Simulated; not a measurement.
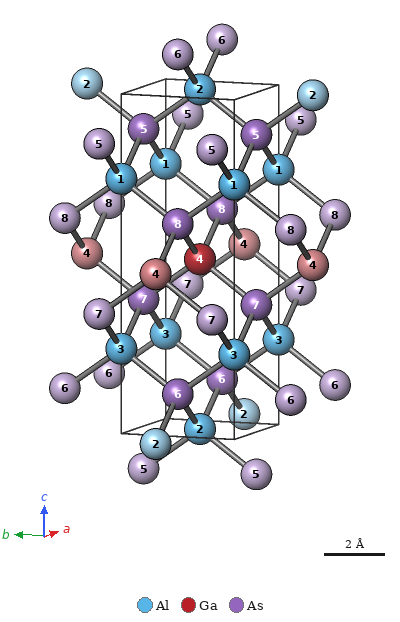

Fig. 1: The input geometry (ball-and-stick view of the cell of the calculation, seen at an oblique angle; neighbours outside the cell are drawn fainter; atoms are numbered from 1 in the order of the input).

**Single-point calculation, with input and output: Al3GaAs4**

- system: Al3GaAs4 (P-4m2, 8 atoms in the cell)
- method: DFT, PBE, plane waves, PAW, no spin polarisation

The structure was made by a generator, so it may or may not be a known phase. Figures and captions count atoms from 1; the log counts them from 0 in places.

### Input
```yaml
crystal:
  lattice:
    - [4.0554811294, 0.0, 0.0]
    - [0.0, 4.0554811294, 0.0]
    - [0.0, 0.0, 11.4558323003]
  atoms:
    - { symbol: Al, position: [0.0, 0.0, 0.750237316] }
    - { symbol: Al, position: [0.5, 0.5, 0.0] }
    - { symbol: Al, position: [0.0, 0.0, 0.249762684] }
    - { symbol: Ga, position: [0.5, 0.5, 0.5] }
    - { symbol: As, position: [0.5, 0.0, 0.8751053014] }
    - { symbol: As, position: [0.0, 0.5, 0.1248946986] }
    - { symbol: As, position: [0.5, 0.0, 0.3741314745] }
    - { symbol: As, position: [0.0, 0.5, 0.6258685255] }
basis:
  ecutwfc: 420
kpoints:
  mp_grid: { grid: [6, 6, 3] }
hamiltonian:
  xc: pbe
scf:
  occupations: { method: fermi_dirac, width: 0.1 }
  mixing: { algorithm: anderson, beta: 0.1, ndim: 4 }
output:
  forces: true
  eigenvalues: true
  stress: true
```

Hardware: 1 thread of Arm Neoverse V1, 24 GiB of memory available, shared host.

Launch command:
```bash
dft run input.yaml --threads 1 --pin off --max-ram 2560MiB --backend cpu --events-out ev --progress --plain --runs-dir out
```

### The program's output
```
Engine: dft, aarch64-unknown-linux-gnu
Pseudopotentials: kind: paw
Pseudopotential: Al, paw, valence charge 3, recommended cutoff 420 eV (normal), Al.paw
Pseudopotential: Ga, paw, valence charge 13, recommended cutoff 420 eV (normal), Ga.paw
Pseudopotential: As, paw, valence charge 15, recommended cutoff 420 eV (normal), As.paw
Functional definition: PBE
  parameter kappa = 0.804
  parameter beta = 0.06672455060314922
  exchange = pbe_x(kappa = kappa, mu = beta*pi^2/3)
  correlation = pbe_c(beta = beta)
Crystal: 8 atoms, lattice volume = 188.413 Å³
Basis set: ecut = 420 eV, 3679 PW (Γ), exchange–correlation on 60×60×160 points (8 copies of the dense FFT grid, shifted against one another)
Bands: 50, of which v1, the nominal top of the filled ones, is band 41 counted from 1 (40 counted from 0)
Symmetry: 8 space group operations
Space group: P-4m2 (ITA 115), of the structure as read, at distance tolerance 5.7e-5 Å
k-points: 20 of 108 (time reversal used)
Non-local potential: Al, projectors of the file, l = 0: 2, l = 1: 2, l = 2: 1
Non-local potential: Ga, projectors of the file, l = 0: 2, l = 1: 2, l = 2: 3, l = 3: 1
Non-local potential: As, projectors of the file, l = 0: 2, l = 1: 2, l = 2: 3, l = 3: 1
PAW form: soft (Blöchl's): semilocal exchange-correlation on the pseudo side does not see the compensation charge
PAW one-centre angular grid: Al, 110 points (default); XC on 64 Gauss nodes
PAW one-centre angular grid: Ga, 590 points (default); XC on 64 Gauss nodes
PAW one-centre angular grid: As, 590 points (default); XC on 64 Gauss nodes
Initial density: superposition of atomic densities (neutral atoms: chi_scale 0, normalization atom), corrected by the library's trained network
Initial wavefunctions: pseudopotential atomic-orbital guess
Functional: x = pbe(κ = 0.804, μ = 0.2195149727645171), c = pbe(β = 0.06672455060314922)
SCF iter   1: F=—  HF=-24823.676908 eV  |F-HF|=—  |Δ(HF+E_count)|=         —  Δρ=1.72e-3  dr2=1.06e-2  ethr=1.77e-3  ⟨swp⟩=6.9  Hψ=3918  notcnv=0
preconditioner: auto → Resta (q_TF=auto, 2.375 Å⁻¹)  ε∞=3.6  [insulator: Δε(μ)=1.260 eV  Ē_g=10.773 eV  σ=0.100 eV  W_gap=1.00  n_scr=48 (ndim 4)  ℏωp=17.5 eV  f_vac=0.025  D(μ)=0.00/eV (n_scr^D=0)  ε∞_Penn≈3.6]
SCF iter   2: F=—  HF=-24823.674677 eV  |F-HF|=—  |Δ(HF+E_count)|=   2.23e-3  Δρ=1.49e-3  dr2=8.54e-3  ethr=1.30e-5  ⟨swp⟩=1.1  Hψ=1162  notcnv=0  κ⁻¹=1.0e0(r=1)
SCF iter   3: F=—  HF=-24823.673308 eV  |F-HF|=—  |Δ(HF+E_count)|=   1.37e-3  Δρ=8.67e-4  dr2=2.78e-3  ethr=1.04e-5  ⟨swp⟩=1.5  Hψ=1021  notcnv=0  κ⁻¹=1.5e-2(r=2)
SCF iter   4: F=—  HF=-24823.673013 eV  |F-HF|=—  |Δ(HF+E_count)|=   2.95e-4  Δρ=3.99e-4  dr2=4.36e-4  ethr=3.39e-6  ⟨swp⟩=2.0  Hψ=1297  notcnv=0  κ⁻¹=2.9e-5(r=3)
SCF iter   5: F=—  HF=-24823.673133 eV  |F-HF|=—  |Δ(HF+E_count)|=   1.20e-4  Δρ=1.62e-4  dr2=1.20e-4  ethr=5.31e-7  ⟨swp⟩=2.0  Hψ=1804  notcnv=0  κ⁻¹=1.1e-5(r=3)
SCF iter   6: F=—  HF=-24823.673025 eV  |F-HF|=—  |Δ(HF+E_count)|=   1.08e-4  Δρ=1.62e-4  dr2=5.49e-5  ethr=1.46e-7  ⟨swp⟩=2.0  Hψ=1804  notcnv=0  κ⁻¹=5.0e-4(r=3)
SCF iter   7: F=—  HF=-24823.673123 eV  |F-HF|=—  |Δ(HF+E_count)|=   9.75e-5  Δρ=5.25e-5  dr2=4.40e-6  ethr=6.69e-8  ⟨swp⟩=2.0  Hψ=1809  notcnv=0  κ⁻¹=6.9e-2(r=3)
SCF iter   8: F=—  HF=-24823.673125 eV  |F-HF|=—  |Δ(HF+E_count)|=   2.25e-6  Δρ=4.86e-5  dr2=3.15e-6  ethr=5.37e-9  ⟨swp⟩=1.6  Hψ=996  notcnv=0  κ⁻¹=4.0e-4(r=3)
SCF iter   9: F=—  HF=-24823.673129 eV  |F-HF|=—  |Δ(HF+E_count)|=   3.51e-6  Δρ=2.28e-5  dr2=5.95e-7  ethr=3.84e-9  ⟨swp⟩=2.0  Hψ=1810  notcnv=0  κ⁻¹=5.6e-4(r=3)
SCF iter  10: F=—  HF=-24823.673129 eV  |F-HF|=—  |Δ(HF+E_count)|=   6.25e-8  Δρ=2.02e-5  dr2=4.73e-7  ethr=7.26e-10  ⟨swp⟩=1.0  Hψ=984  notcnv=0  κ⁻¹=1.2e-3(r=3)
SCF iter  11: F=—  HF=-24823.673129 eV  |F-HF|=—  |Δ(HF+E_count)|=   3.51e-7  Δρ=5.38e-6  dr2=4.98e-8  ethr=1.22e-10  ⟨swp⟩=6.5  Hψ=4321  notcnv=0  κ⁻¹=4.7e-4(r=3)
SCF iter  12: F=-24823.673129 eV  HF=-24823.673129 eV  |F-HF|=3.08e-8  |Δ(HF+E_count)|=   7.50e-9  Δρ=4.95e-6  dr2=3.85e-8  ethr=6.08e-11  ⟨swp⟩=3.0  Hψ=2716  notcnv=0
SCF 1 converged in 12 iterations: F = -24823.673129 eV  dr2 = 3.85e-8
  greatest PAW one-centre occupation: 0.999 electrons in one spin orbital (limit 2), on the As atom at site 7 (counted from 0), in its partial waves of l = 2
```

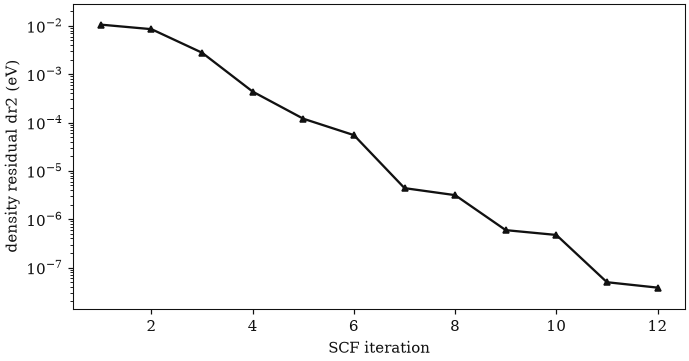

Fig. 2: Convergence of the self-consistent field: density residual dr2 against the SCF iteration. The residual falls at every step.

```
SCF converged after 12 iterations
Stability not checked: this state was not tested for a lower state beside it, because the mixer in use, unlike msr1, does not test its closes by its own steps (another_mixer; see scf.mixing.algorithm and scf.lower_state_search)
Free energy (F): -24823.673129 eV
Harris-Foulkes:  -24823.673129 eV  (|F-HF|=3.08e-8)
Internal energy: -24823.672936 eV  (E = F + TS)
E sigma→0 (E₀):  -24823.673032 eV
Entropy (-TS):   -0.000193 eV (-0.024 meV/atom)
Fermi energy:    7.077903 eV
--- Per-component energies (eV) ---
  E_band       = -1153.674555
  E_kinetic    = 595.545101
  E_local      = -11190.059176  (includes V_loc(G=0)·N_el)
  E_nonlocal   = -2225.647580
  E_hartree    = 5812.142366
  E_xc         = -503.659906
  E_vxc        = -460.028337  (∫ρ·V_xc dr)
  E_paw        = -10733.872916  (= ΣΔE_a)
  E_vpaw       = 502.239905  (= ΣTr[D̂ρ^β])
  E_aug_tail   = -0.000091  (compensation charges beyond the density's cutoff)
  E_ewald      = -6578.120734
  E_smearing   = -0.000193  (= −TS)
  E_closure    = -0.000000  (closes the sum)
  Σ components = -24823.673129   (vs F -24823.673129, Δ=0.00e0)
--- Forces (eV/Å), atoms counted from 1 ---
  atom   1  Al     0.00000000     0.00000000     0.00005066
  atom   2  Al     0.00000000     0.00000000    -0.00000000
  atom   3  Al     0.00000000     0.00000000    -0.00005066
  atom   4  Ga     0.00000000     0.00000000    -0.00000000
  atom   5  As    -0.00000000    -0.00000000    -0.00019169
  atom   6  As    -0.00000000     0.00000000     0.00019169
  atom   7  As    -0.00000000    -0.00000000    -0.00247442
  atom   8  As    -0.00000000    -0.00000000     0.00247442
  max |Σ_I F_I| component: 5.15e-16 eV/Å
--- Stress (GPa, compression-positive) ---
        0.031572       0.000000       0.000000
        0.000000       0.031572       0.000000
        0.000000       0.000000      -0.067394
  P = ⅓ Tr σ = -0.0014 GPa (-0.014 kbar)
--- Band table (eV; the first three rows and the last of 20) ---
  k-point 0: bands = ["-28.2453", "-28.2453", "-28.2443", "-28.2442", "-28.2233", "-28.2230", "-28.2206", "-28.2206", "-28.2141", "-28.2141", "-28.1119", "-28.1119", "-28.1116", "-28.1113", "-28.1110", "-28.1110", "-28.1037", "-28.1035", "-28.1015", "-28.1011", "-8.0886", "-8.0207", "-8.0207", "-7.9843", "-7.9674", "-5.4864", "-4.7573", "-4.6402", "-3.5105", "0.7212", "2.7955", "3.1856", "4.1745", "4.1745", "4.9670", "4.9670", "5.0537", "5.0537", "6.3645", "6.3794", "6.3794", "7.6472", "7.8917", "8.5399", "8.7782", "8.9277", "9.9273", "9.9612", "10.4814", "10.4821"]
  k-point 1: bands = ["-28.2453", "-28.2453", "-28.2443", "-28.2442", "-28.2233", "-28.2230", "-28.2206", "-28.2206", "-28.2141", "-28.2141", "-28.1119", "-28.1119", "-28.1116", "-28.1113", "-28.1110", "-28.1110", "-28.1037", "-28.1035", "-28.1015", "-28.1011", "-8.0886", "-8.0207", "-8.0207", "-7.9843", "-7.9674", "-5.4059", "-5.1033", "-4.1957", "-3.7170", "1.0144", "1.9400", "4.1923", "4.2710", "4.2710", "4.5591", "4.5591", "5.4919", "5.5666", "5.5666", "6.1356", "6.1356", "7.9219", "8.3208", "8.5193", "8.8206", "9.2953", "9.5042", "9.8692", "10.1786", "10.8628"]
  k-point 2: bands = ["-28.2454", "-28.2453", "-28.2442", "-28.2439", "-28.2234", "-28.2230", "-28.2207", "-28.2206", "-28.2141", "-28.2138", "-28.1119", "-28.1118", "-28.1114", "-28.1112", "-28.1111", "-28.1110", "-28.1036", "-28.1034", "-28.1015", "-28.1012", "-8.0839", "-8.0294", "-8.0203", "-7.9821", "-7.9693", "-5.3054", "-4.6206", "-4.5096", "-3.5072", "0.8102", "2.2631", "2.5525", "3.4160", "4.3410", "4.6946", "4.9087", "4.9742", "5.0789", "5.1595", "5.8539", "6.3060", "8.2831", "8.7522", "9.2570", "9.3909", "9.8356", "10.3867", "10.6093", "10.6358", "10.6598"]
  k-point 19: bands = ["-28.2463", "-28.2451", "-28.2429", "-28.2429", "-28.2237", "-28.2237", "-28.2214", "-28.2205", "-28.2129", "-28.2129", "-28.1126", "-28.1121", "-28.1112", "-28.1112", "-28.1095", "-28.1095", "-28.1030", "-28.1030", "-28.1018", "-28.1018", "-8.0692", "-8.0692", "-7.9983", "-7.9856", "-7.9714", "-3.5443", "-3.5443", "-3.4507", "-3.4507", "0.1700", "1.0507", "1.1078", "1.1955", "3.4507", "3.5148", "3.7013", "3.7013", "3.9197", "3.9518", "4.0018", "4.0018", "8.3670", "8.3670", "8.7635", "9.2328", "9.5976", "9.5976", "10.1296", "10.4742", "13.3458"]
```

### Key numbers

| quantity | value |
| --- | --- |
| outcome | converged |
| space group (tolerance 0.01 Å) | P-4m2 (115) |
| electrons treated | 82 |
| free energy | −24823.6731 eV |
| Fermi energy | 7.078 eV |
| gap on the k-point mesh | 1.27 eV |
| pressure | 0.00 GPa |
| largest force (length of the vector) | 0.002 eV/Å |
| wall time | 26 s |
| peak memory | 0.43 GiB |

### Notes

Settings chosen away from the usual ones: kpoints.mp_grid.grid set to [6, 6, 3] (from [8, 8, 4]); scf.mixing.algorithm set to anderson; scf.mixing.beta set to 0.1; scf.mixing.ndim set to 4; scf.occupations.method set to fermi_dirac (from gaussian); scf.occupations.width set to 0.1 (from 0.02). These settings are looser than, or depart from, a standard set-up, so the numbers are not reference values for this system.
